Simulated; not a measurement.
# AlGa3Sb2: what a guessed cell relaxes into, part 3 of 3

Aim: relax a trial structure of AlGa3Sb2 and see where it ends.

DFT PBE, scalar-relativistic, plane waves, PAW. The steps go on from the part before.

## (4) Another rough relaxation

The end of the coarse run is made exact in the group found at a tolerance of 0.06 Å and reduced to its primitive cell.

input.yaml

```yaml
crystal:
  lattice:
    - [5.6081422522, 0.0, 0.0]
    - [-2.8040711261, 4.8567936584, 0.0]
    - [0.0, 0.0, 5.3123137778]
  atoms:
    - { symbol: Al, position: [0.0, 0.0, 0.0] }
    - { symbol: Ga, position: [0.5, 0.0, 0.5] }
    - { symbol: Ga, position: [0.5, 0.5, 0.5] }
    - { symbol: Ga, position: [0.0, 0.5, 0.5] }
    - { symbol: Sb, position: [0.3333333333, 0.6666666667, 0.0] }
    - { symbol: Sb, position: [0.6666666667, 0.3333333333, 0.0] }
basis:
  ecutwfc: 420
kpoints:
  mp_grid: { grid: [6, 6, 4] }
hamiltonian:
  xc: pbe
scf:
  occupations: { method: gaussian, width: 0.1 }
  lower_state_search: "off"
output:
  forces: true
  stress: true
  eigenvalues: true
relax:
  adjacent_minimum: "off"
  f_tol: 0.04
  max_steps: 70
  cell: { stress_tol: 0.4 }
```

On the command line:

```console
> dft run input.yaml --threads 1 --pin off --max-ram 2560MiB --backend cpu --events-out ev --progress --plain --runs-dir out
```

The program printed:

```text
Warning: RAYON_NUM_THREADS=1 ignored (pool sized by the plan → 1); use --threads N
Engine: dft, x86_64-unknown-linux-gnu
Pseudopotentials: kind: paw
Pseudopotential: Al, paw, valence charge 3, recommended cutoff 420 eV (normal), Al.paw
Pseudopotential: Ga, paw, valence charge 13, recommended cutoff 420 eV (normal), Ga.paw
Pseudopotential: Sb, paw, valence charge 15, recommended cutoff 420 eV (normal), Sb.paw
Functional definition: PBE
  parameter kappa = 0.804
  parameter beta = 0.06672455060314922
  exchange = pbe_x(kappa = kappa, mu = beta*pi^2/3)
  correlation = pbe_c(beta = beta)
Crystal: 6 atoms, lattice volume = 144.695 Å³
Basis set: ecut = 420 eV, 2813 PW (Γ), exchange–correlation on 80×80×72 points (8 copies of the dense FFT grid, shifted against one another)
Bands: 44, of which v1, the nominal top of the filled ones, is band 36 counted from 1 (35 counted from 0)
Symmetry: 24 space group operations
Space group: P6/mmm (ITA 191), of the structure as read, at distance tolerance 5.2e-5 Å
k-points: 21 of 144
Non-local potential: Al, projectors of the file, l = 0: 2, l = 1: 2, l = 2: 1
Non-local potential: Ga, projectors of the file, l = 0: 2, l = 1: 2, l = 2: 3, l = 3: 1
Non-local potential: Sb, projectors of the file, l = 0: 2, l = 1: 2, l = 2: 2, l = 3: 2
PAW form: soft (Blöchl's): semilocal exchange-correlation on the pseudo side does not see the compensation charge
PAW one-centre angular grid: Al, 110 points (default); XC on 64 Gauss nodes
PAW one-centre angular grid: Ga, 590 points (default); XC on 64 Gauss nodes
PAW one-centre angular grid: Sb, 590 points (default); XC on 64 Gauss nodes
Initial density: superposition of atomic densities (neutral atoms: chi_scale 0, normalization atom), corrected by the library's trained network
Initial wavefunctions: pseudopotential atomic-orbital guess
Functional: x = pbe(κ = 0.804, μ = 0.2195149727645171), c = pbe(β = 0.06672455060314922)
SCF iter   1: F=—  HF=-24853.908381 eV  |F-HF|=—  |Δ(HF+E_count)|=         —  Δρ=2.46e-3  dr2=3.96e-2  ethr=1.77e-3  ⟨swp⟩=7.0  Hψ=3612  notcnv=0
preconditioner: auto → Kerker (q_TF=auto, 2.429 Å⁻¹)  [metal: Δε(μ)=0.040 eV  Ē_g=12.984 eV  σ=0.100 eV  W_gap=0.22  n_scr=28 (ndim 8)  ℏωp=22.3 eV  f_vac=0.006  D(μ)=3.05/eV (n_scr^D=20)]
SCF iter   2: F=—  HF=-24853.900453 eV  |F-HF|=—  |Δ(HF+E_count)|=   7.93e-3  Δρ=1.53e-3  dr2=1.43e-2  ethr=5.50e-5  ⟨swp⟩=1.0  Hψ=1093  notcnv=0  defer=1
SCF iter   3: F=—  HF=-24853.898419 eV  |F-HF|=—  |Δ(HF+E_count)|=   2.03e-3  Δρ=1.04e-3  dr2=1.40e-3  ethr=1.99e-5  ⟨swp⟩=2.0  Hψ=1432  notcnv=0  defer=1
SCF iter   4: F=—  HF=-24853.897317 eV  |F-HF|=—  |Δ(HF+E_count)|=   1.10e-3  Δρ=2.93e-4  dr2=1.04e-4  ethr=1.95e-6  ⟨swp⟩=2.0  Hψ=1429  notcnv=0  defer=1
SCF iter   5: F=—  HF=-24853.897279 eV  |F-HF|=—  |Δ(HF+E_count)|=   3.78e-5  Δρ=1.04e-4  dr2=2.52e-5  ethr=1.45e-7  ⟨swp⟩=2.0  Hψ=1637  notcnv=0  defer=1
SCF iter   6: F=—  HF=-24853.897294 eV  |F-HF|=—  |Δ(HF+E_count)|=   1.48e-5  Δρ=5.99e-5  dr2=5.16e-6  ethr=3.50e-8  ⟨swp⟩=2.0  Hψ=1432  notcnv=0  defer=1
SCF iter   7: F=—  HF=-24853.897293 eV  |F-HF|=—  |Δ(HF+E_count)|=   1.51e-6  Δρ=9.66e-6  dr2=3.79e-7  ethr=7.16e-9  ⟨swp⟩=2.0  Hψ=1641  notcnv=0  defer=1
SCF iter   8: F=-24853.897293 eV  HF=-24853.897293 eV  |F-HF|=4.29e-9  |Δ(HF+E_count)|=   5.37e-8  Δρ=5.90e-6  dr2=8.29e-8  ethr=1.39e-10  ⟨swp⟩=9.3  Hψ=3659  notcnv=0
SCF 1 converged in 8 iterations: F = -24853.897293 eV  dr2 = 8.29e-8
relax step   1: F+E_penalty+E_count = -24853.89729267 eV  Δ(F+E_penalty+E_count) = +0.000e0 eV  max|allowed force component| = 1.402e-17 eV/Å  Δτ_max = 0.0000 Å  P = +0.421 GPa  Ω = 144.695 Å³  (8 SCF iters, dr2 threshold 1.00e-7 eV, accepted)
Crystal: 6 atoms, lattice volume = 146.370 Å³
Basis set: ecut = 420 eV, 2863 PW (Γ), exchange–correlation on 80×80×72 points (8 copies of the dense FFT grid, shifted against one another)
Initial density: handed on by an earlier stage of this run
Initial wavefunctions: those handed on with the density
iter 1 solved again at ethr=3.92e-6 eV; its pass at ethr=3.10e-3 eV (dr2=2.82e-3 eV) is discarded
SCF iter   1: F=—  HF=-24853.952372 eV  |F-HF|=—  |Δ(HF+E_count)|=         —  Δρ=1.17e-3  dr2=3.18e-3  ethr=3.92e-6  ⟨swp⟩=2.0  Hψ=5152  notcnv=0
preconditioner: auto → Resta (q_TF=auto, 2.424 Å⁻¹)  ε∞=3.9  [insulator: Δε(μ)=0.178 eV  Ē_g=12.896 eV  σ=0.100 eV  W_gap=0.67  n_scr=28 (ndim 8)  ℏωp=22.1 eV  f_vac=0.007  D(μ)=1.00/eV (n_scr^D=0)  ε∞_Penn≈3.9]
SCF iter   2: F=—  HF=-24853.951790 eV  |F-HF|=—  |Δ(HF+E_count)|=   5.83e-4  Δρ=7.22e-4  dr2=1.19e-3  ethr=3.92e-6  ⟨swp⟩=1.0  Hψ=924  notcnv=0
SCF iter   3: F=—  HF=-24853.951501 eV  |F-HF|=—  |Δ(HF+E_count)|=   2.89e-4  Δρ=8.42e-5  dr2=1.17e-5  ethr=1.65e-6  ⟨swp⟩=2.0  Hψ=1147  notcnv=0
SCF iter   4: F=—  HF=-24853.951518 eV  |F-HF|=—  |Δ(HF+E_count)|=   1.74e-5  Δρ=5.14e-5  dr2=3.63e-6  ethr=1.62e-8  ⟨swp⟩=2.0  Hψ=1480  notcnv=0
SCF iter   5: F=—  HF=-24853.951516 eV  |F-HF|=—  |Δ(HF+E_count)|=   1.79e-6  Δρ=1.64e-5  dr2=6.97e-7  ethr=5.04e-9  ⟨swp⟩=2.0  Hψ=1457  notcnv=0
SCF iter   6: F=-24853.951517 eV  HF=-24853.951517 eV  |F-HF|=2.14e-8  |Δ(HF+E_count)|=   2.45e-7  Δρ=4.67e-6  dr2=6.45e-8  ethr=8.33e-10  ⟨swp⟩=5.6  Hψ=3509  notcnv=0
the search or the solves at the SCF's close seem to have found levels that the self-consistency loop had missed (the run counts 1). By its estimate they hold under 1e-12 electrons; where the run keeps them, the occupations were computed again with them
SCF 2 converged in 6 iterations: F = -24853.951517 eV  dr2 = 6.45e-8
relax step   2: F+E_penalty+E_count = -24853.95151660 eV  Δ(F+E_penalty+E_count) = -5.422e-2 eV  max|allowed force component| = 1.388e-17 eV/Å  Δτ_max = 0.0000 Å  P = -0.188 GPa  Ω = 146.370 Å³  energy of the carried Pulay correction = -3.104e-4 eV  (6 SCF iters, dr2 threshold 6.00e-7 eV, accepted)
Basis set: ecut = 420 eV, 2863 PW (Γ), exchange–correlation on 80×80×80 points (8 copies of the dense FFT grid, shifted against one another)
Initial wavefunctions: pseudopotential atomic-orbital guess (no wavefunctions were taken with the density)
iter 1 solved again at ethr=3.03e-7 eV; its pass at ethr=3.10e-3 eV (dr2=2.18e-4 eV) is discarded
SCF iter   1: F=—  HF=-24853.949825 eV  |F-HF|=—  |Δ(HF+E_count)|=         —  Δρ=4.02e-4  dr2=5.18e-6  ethr=3.03e-7  ⟨swp⟩=3.0  Hψ=5912  notcnv=0
preconditioner: auto → Resta (q_TF=auto, 2.424 Å⁻¹)  ε∞=3.9  [insulator: Δε(μ)=0.166 eV  Ē_g=12.899 eV  σ=0.100 eV  W_gap=0.63  n_scr=28 (ndim 8)  ℏωp=22.1 eV  f_vac=0.007  D(μ)=1.03/eV (n_scr^D=0)  ε∞_Penn≈3.9]
SCF iter   2: F=—  HF=-24853.951312 eV  |F-HF|=—  |Δ(HF+E_count)|=   1.49e-3  Δρ=2.03e-4  dr2=1.35e-6  ethr=7.19e-9  ⟨swp⟩=2.2  Hψ=1213  notcnv=0
SCF iter   3: F=—  HF=-24853.951799 eV  |F-HF|=—  |Δ(HF+E_count)|=   4.86e-4  Δρ=9.67e-6  dr2=2.91e-8  ethr=1.87e-9  ⟨swp⟩=2.0  Hψ=1099  notcnv=0
SCF iter   4: F=—  HF=-24853.951800 eV  |F-HF|=—  |Δ(HF+E_count)|=   9.74e-7  Δρ=2.28e-6  dr2=8.39e-9  ethr=5.33e-12  ⟨swp⟩=7.2  Hψ=4184  notcnv=0
SCF iter   5: F=-24853.951800 eV  HF=-24853.951800 eV  |F-HF|=7.06e-10  |Δ(HF+E_count)|=   1.26e-9  Δρ=9.64e-7  dr2=3.25e-9  ethr=5.33e-12  ⟨swp⟩=4.0  Hψ=2864  notcnv=0
SCF 3 converged in 5 iterations: F = -24853.951800 eV  dr2 = 3.25e-9
relax step   3: F+E_penalty+E_count = -24853.95179991 eV  Δ(F+E_penalty+E_count) = -2.833e-4 eV  max|allowed force component| = 1.388e-17 eV/Å  Δτ_max = 0.0000 Å  P = -0.190 GPa  Ω = 146.370 Å³  stress off target by 2.05e-1 GPa  SCF on the basis re-selected at this cell (its energy is not comparable with the rows above)  (5 SCF iters)
basis re-selected at this cell: Δ(F+E_penalty+E_count) = -2.833e-4 eV, ΔP = -0.002 GPa vs the last step (what re-selecting the basis moved, of the pressure what is left beyond the Pulay correction that the steps carried, after the strain that the cell walked since its last selection, with what the two solves' SCF thresholds leave and, on support functions, any second-order correction that the steps lacked; it is no measure of the basis error at this ecutwfc). The dense FFT grid was sized anew with the basis: this SCF ran on 40×40×40 points, the steps before it on 40×40×36, so part of this shift can come from that change (see relax.cell in the input reference). This SCF's stress stands 2.05e-1 GPa from its target on what of the cell is left free (relax.cell.stress_tol is 4.00e-1 GPa) and its largest allowed force component is 1.39e-17 eV/Å (relax.f_tol is 4.00e-2 eV/Å): within both
SCF converged after 5 iterations
Free energy (F): -24853.951800 eV
Harris-Foulkes:  -24853.951800 eV  (|F-HF|=7.06e-10)
Internal energy: -24853.946658 eV  (E = F + TS)
E sigma→0 (E₀):  -24853.949229 eV
Entropy (-TS):   -0.005142 eV (-0.857 meV/atom)
Fermi energy:    8.622651 eV
--- Per-component energies (eV) ---
  E_band       = -519.849735
  E_kinetic    = 774.587420
  E_local      = -9934.518928  (includes V_loc(G=0)·N_el)
  E_nonlocal   = 1999.572527
  E_hartree    = 4618.248651
  E_xc         = -522.613543
  E_vxc        = -392.726684  (∫ρ·V_xc dr)
  E_paw        = -15570.896395  (= ΣΔE_a)
  E_vpaw       = -2203.261619  (= ΣTr[D̂ρ^β])
  E_aug_tail   = -0.000331  (compensation charges beyond the density's cutoff)
  E_ewald      = -6218.326058
  E_smearing   = -0.005142  (= −TS)
  E_closure    = -0.000000  (closes the sum)
  Σ components = -24853.951800   (vs F -24853.951800, Δ=0.00e0)
--- Forces (eV/Å), atoms counted from 1 ---
  atom   1  Al     0.00000000     0.00000000     0.00000000
  atom   2  Ga    -0.00000000    -0.00000000    -0.00000000
  atom   3  Ga     0.00000000     0.00000000     0.00000000
  atom   4  Ga     0.00000000     0.00000000    -0.00000000
  atom   5  Sb     0.00000000    -0.00000000     0.00000000
  atom   6  Sb    -0.00000000     0.00000000    -0.00000000
  max |Σ_I F_I| component: 2.31e-18 eV/Å
--- Stress (GPa, compression-positive) ---
       -0.181820      -0.000000       0.000000
        0.000000      -0.181820       0.000000
        0.000000       0.000000      -0.205376
  P = ⅓ Tr σ = -0.1897 GPa (-1.897 kbar)
--- Band table (eV; the first three rows and the last of 21) ---
  k-point 0: bands = ["-20.8146", "-20.8146", "-20.8093", "-20.7972", "-20.7972", "-20.7747", "-20.7747", "-20.7726", "-20.7726", "-20.7605", "-6.5332", "-6.4359", "-6.4359", "-6.4106", "-6.3305", "-6.2975", "-6.2975", "-6.2003", "-6.2003", "-6.1868", "-6.1726", "-6.1726", "-6.1086", "-6.1086", "-5.9961", "-3.3230", "0.7299", "1.5229", "3.6368", "3.8984", "3.8984", "5.5874", "5.9419", "5.9419", "6.6335", "7.7928", "7.7928", "8.2031", "9.6438", "9.6438", "10.4931", "10.4931", "11.0907", "13.3607"]
  k-point 1: bands = ["-20.8146", "-20.8146", "-20.8091", "-20.7973", "-20.7973", "-20.7747", "-20.7747", "-20.7726", "-20.7726", "-20.7605", "-6.5332", "-6.4359", "-6.4359", "-6.4139", "-6.3230", "-6.2984", "-6.2984", "-6.1986", "-6.1986", "-6.1869", "-6.1728", "-6.1728", "-6.1080", "-6.1080", "-5.9961", "-3.1270", "0.2385", "0.9034", "4.1840", "4.1840", "5.2756", "5.6422", "5.6854", "6.2062", "6.2062", "6.6221", "6.6221", "8.7403", "8.7403", "10.1493", "10.2958", "12.1756", "12.1756", "13.0174"]
  k-point 2: bands = ["-20.8145", "-20.8145", "-20.8089", "-20.7974", "-20.7974", "-20.7747", "-20.7747", "-20.7725", "-20.7725", "-20.7604", "-6.5332", "-6.4358", "-6.4358", "-6.4171", "-6.3155", "-6.2993", "-6.2993", "-6.1969", "-6.1969", "-6.1869", "-6.1730", "-6.1730", "-6.1074", "-6.1074", "-5.9961", "-2.8523", "-0.6207", "1.1155", "4.4779", "4.7857", "4.7857", "5.4947", "5.4947", "5.7537", "6.6597", "6.6597", "7.8523", "7.8523", "8.6512", "9.5078", "9.7769", "11.9433", "14.1273", "14.1273"]
  k-point 20: bands = ["-20.8416", "-20.8163", "-20.8163", "-20.8000", "-20.7850", "-20.7850", "-20.7700", "-20.7628", "-20.7628", "-20.7471", "-6.3735", "-6.3607", "-6.3607", "-6.3218", "-6.3218", "-6.2732", "-6.2615", "-6.2615", "-6.2298", "-6.2219", "-6.2219", "-6.2018", "-6.1723", "-6.1723", "-6.1298", "-1.3648", "-1.3648", "0.9006", "0.9006", "2.2864", "3.8287", "6.9781", "6.9781", "7.4931", "8.7601", "8.7601", "9.2073", "10.2375", "10.2375", "11.0494", "11.0494", "11.6676", "12.7890", "13.1432"]
--- Relaxed structure (2 steps of the walk, 2 accepted, 1 SCFs on fresh bases) ---
  F+E_penalty+E_count = -24853.95179991 eV   max|allowed force component| = 1.388e-17 eV/Å   (the final SCF, on the basis selected at the relaxed cell)
  cell:  # Å, volume = 146.3698 Å³
    - [5.55135432082299, 0.0, 0.0]
    - [-2.775677160411495, 4.807613867241218, 1.1878130207262944e-34]
    - [0.0, 1.29921835664436e-34, 5.4843236986278185]
  atoms:
    - { symbol: Al, position: [4.458749409840776e-35, 1.2447059785489904e-34, 5.147557589468029e-85] }
    - { symbol: Ga, position: [0.49999999999999994, -7.710568008710568e-36, 0.5] }
    - { symbol: Ga, position: [0.5, 0.5, 0.5] }
    - { symbol: Ga, position: [2.7755575615628914e-17, 0.5, 0.5] }
    - { symbol: Sb, position: [0.3333333333333333, 0.6666666666666667, 0.0] }
    - { symbol: Sb, position: [0.6666666666666666, 0.3333333333333333, 1.3363823550460978e-51] }
```

Wall time 53 s (1 thread of Intel Xeon at 2.50GHz (Skylake/Cascade Lake), shared host); peak memory 0.49 GiB.

The steps of the relaxation:

| step | E - E(step 1) (eV/cell) | largest force component (eV/Å) | pressure (GPa) | volume (Å³) |
| --- | --- | --- | --- | --- |
| 1 | 0.0000 | 0.0000 | 0.42 | 144.69 |
| 2 | -0.0542 | 0.0000 | -0.19 | 146.37 |
| 3 | -0.0545 | 0.0000 | -0.19 | 146.37 |

Step 1 is the start. Step 3 repeats the geometry before it on a plane-wave basis chosen anew for that cell, so its energy need not be comparable with the rows above.

|  | before | after | change |
| --- | --- | --- | --- |
| a (Å) | 5.608 | 5.551 | -1.0 % |
| b (Å) | 5.608 | 5.551 | -1.0 % |
| c (Å) | 5.312 | 5.484 | +3.2 % |
| volume (Å³/atom) | 24.12 | 24.39 | +1.2 % |
| shortest distance (Å) | 2.804 | 2.776 | -1.0 % |
| space group (0.01 Å) | P6/mmm | P6/mmm | same |

Forces and stress were held to the start's 24 operations: a distortion of lower symmetry was not tested.

## (5) Full relaxation

The end of the coarse run is made exact in the group found at a tolerance of 0.06 Å and reduced to its primitive cell.

input.yaml

```yaml
crystal:
  lattice:
    - [5.5513543208, 0.0, 0.0]
    - [-2.7756771604, 4.8076138672, 0.0]
    - [0.0, 0.0, 5.4843236986]
  atoms:
    - { symbol: Al, position: [0.0, 0.0, 0.0] }
    - { symbol: Ga, position: [0.5, 0.0, 0.5] }
    - { symbol: Ga, position: [0.5, 0.5, 0.5] }
    - { symbol: Ga, position: [0.0, 0.5, 0.5] }
    - { symbol: Sb, position: [0.3333333333, 0.6666666667, 0.0] }
    - { symbol: Sb, position: [0.6666666667, 0.3333333333, 0.0] }
basis:
  ecutwfc: 420
kpoints:
  mp_grid: { grid: [12, 12, 8] }
hamiltonian:
  xc: pbe
scf:
  occupations: { method: gaussian, width: 0.1 }
output:
  forces: true
  stress: true
  eigenvalues: true
relax:
  adjacent_minimum: "off"
  f_tol: 0.01
  max_steps: 80
  cell: { stress_tol: 0.05 }
```

On the command line:

```console
> dft run input.yaml --threads 1 --pin off --max-ram 2560MiB --backend cpu --events-out ev --progress --plain --runs-dir out
```

The program printed, shortened:

```text
Warning: RAYON_NUM_THREADS=1 ignored (pool sized by the plan → 1); use --threads N
[...]
[... 5 set-up lines as earlier in the session ...]
[...]
Crystal: 6 atoms, lattice volume = 146.370 Å³
[...]
    - [5.546766464238955, 0.0, 0.0]
    - [-2.7733832321194773, 4.803640666890524, 0.0]
    - [0.0, 0.0, 5.540233784921955]
  atoms:
    - { symbol: Al, position: [-1.5628104143901946e-35, -1.3909720988521215e-35, 0.0] }
    - { symbol: Ga, position: [0.5, 6.120277234949335e-36, 0.49999999999999994] }
    - { symbol: Ga, position: [0.5, 0.5, 0.49999999999999994] }
    - { symbol: Ga, position: [0.0, 0.5, 0.49999999999999994] }
    - { symbol: Sb, position: [0.33333333333333326, 0.6666666666666666, 0.0] }
    - { symbol: Sb, position: [0.6666666666666667, 0.33333333333333326, 0.0] }
```

It took 3.3 min on 1 thread of Intel Xeon at 2.50GHz (Skylake/Cascade Lake), shared host; peak memory 0.74 GiB.

Step by step:

| step | E - E(step 1) (eV/cell) | largest force component (eV/Å) | pressure (GPa) | volume (Å³) |
| --- | --- | --- | --- | --- |
| 1 | 0.0000 | 0.0000 | 0.31 | 146.37 |
| 2 | -0.0040 | 0.0000 | -0.02 | 147.62 |
| 3 | -0.0042 | 0.0000 | -0.02 | 147.62 |

Step 1 is the start. Step 3 repeats the geometry before it on a plane-wave basis chosen anew for that cell, so its energy need not be comparable with the rows above.

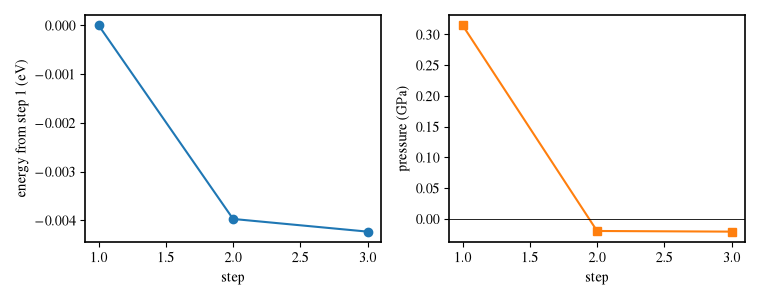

Energy and pressure along the relaxation.

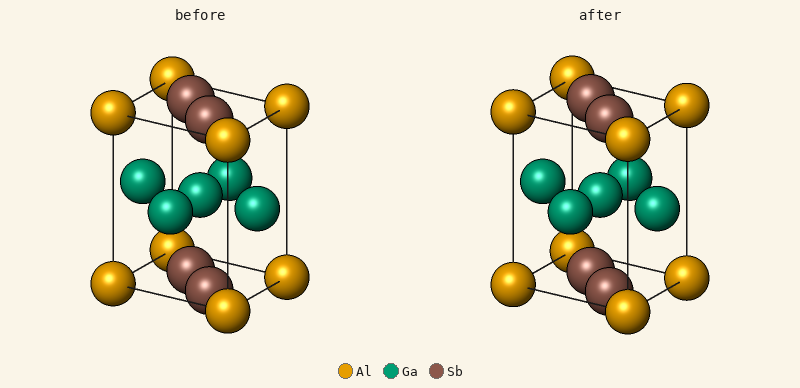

The structure before (left) and after (right) the relaxation, drawn at the same scale. The change is too small to see at this scale.

|  | before | after | change |
| --- | --- | --- | --- |
| a (Å) | 5.551 | 5.547 | -0.1 % |
| b (Å) | 5.551 | 5.547 | -0.1 % |
| c (Å) | 5.484 | 5.540 | +1.0 % |
| volume (Å³/atom) | 24.39 | 24.60 | +0.9 % |
| shortest distance (Å) | 2.776 | 2.773 | -0.1 % |
| space group (0.01 Å) | P6/mmm | P6/mmm | same |

The run keeps the 24 symmetry operations of the start, so it could not have lowered the symmetry.

## (6) A run with other settings

input.yaml

```yaml
crystal:
  lattice:
    - [5.5467664642, 0.0, 0.0]
    - [-2.7733832321, 4.8036406669, 0.0]
    - [0.0, 0.0, 5.5402337849]
  atoms:
    - { symbol: Al, position: [0.0, 0.0, 0.0] }
    - { symbol: Ga, position: [0.5, 0.0, 0.5] }
    - { symbol: Ga, position: [0.5, 0.5, 0.5] }
    - { symbol: Ga, position: [0.0, 0.5, 0.5] }
    - { symbol: Sb, position: [0.3333333333, 0.6666666667, 0.0] }
    - { symbol: Sb, position: [0.6666666667, 0.3333333333, 0.0] }
basis:
  ecutwfc: 420
kpoints:
  mp_grids: { grid: [12, 12, 8] }
hamiltonian:
  xc: pbe
scf:
  occupations: { method: gaussian, width: 0.1 }
  max_iter: 80
output:
  forces: true
  eigenvalues: true
  stress: true
```

On the command line:

```console
> dft run input.yaml --threads 1 --pin off --max-ram 2560MiB --backend cpu --events-out ev --progress --plain --runs-dir out
```

The program printed:

```text
Error: YAML parse error: error: line 16 column 3: unknown field `mp_grids`, expected one of mp_grid, list, band_path, initial_grid, further_shifts
  --> <input>:16:3
   |
14 |   ecutwfc: 420
15 | kpoints:
16 |   mp_grids: { grid: [12, 12, 8] }
   |   ^ unknown field `mp_grids`, expected one of mp_grid, list, band_path, initial_grid, further_shifts
17 | hamiltonian:
18 |   xc: pbe
   |
```

It took 0.03 s on 1 thread of Intel Xeon at 2.50GHz (Skylake/Cascade Lake), shared host; peak memory 0.025 GiB.

## (7) Reading the log

Nothing was computed: the input was turned down at the start. The line that matters: «line 16 column 3: unknown field `mp_grids`, expected one of mp_grid, list, band_path, initial_grid, further_shifts»

Look at the input: kpoints.mp_grids.grid is [12, 12, 8]; kpoints.mp_grid.grid is missing. The parser met a name that isn't among its keywords: a slip in spelling.

Fix: correct the name of the key.

## (8) Summary of results

This closing draws on all 3 parts. Changes of volume or cell count from the first structure of part 1.

```
                              quantity                                                                       value
symmetry at the end (tolerance 0.05 Å)                                                space group P6/mmm (No. 191)
                     conventional cell  a = 5.547 Å, b = 5.547 Å, c = 5.540 Å, α = 90.00°, β = 90.00°, γ = 120.00°
                                volume                                                               24.60 Å³/atom
              energy over the elements                                                               +0.27 eV/atom
                       gap on the mesh                                                                none (metal)
```

What this shows: The space group P6/mmm (No. 191) is kept, and the volume per atom grows by 8.7 % from the first guess. With a positive formation energy it can't be a ground state. No finished test with a distortion of lower symmetry is shown, so the end may be a saddle point. The runs treat Sb without spin-orbit coupling.
